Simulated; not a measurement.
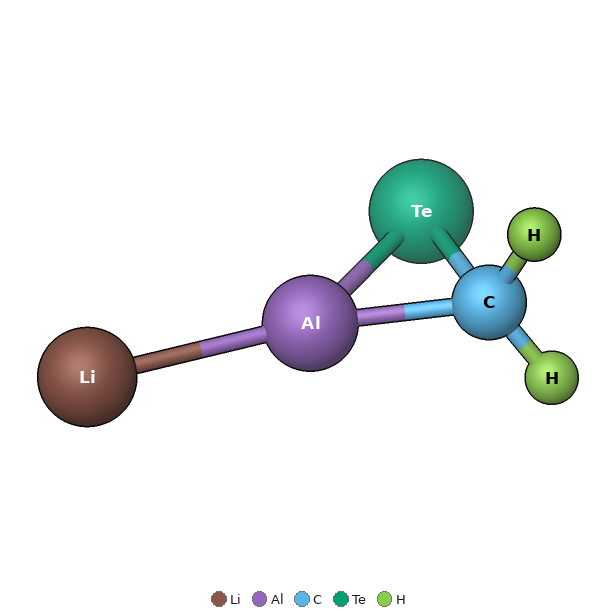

The computed structure is the end point of a PBE-D4/def2-SVP optimisation. No frequency run is at hand to confirm it as a minimum. Level of theory: RKS PBE-D4/def2-SVP, core potentials on Te.

**What is the dipole moment?**

8.95 D.

Run time: the run behind this (6 atoms in its input) took 28 s of wall time on 2 threads of Arm Neoverse N1. The host was shared, and the program was a development build.
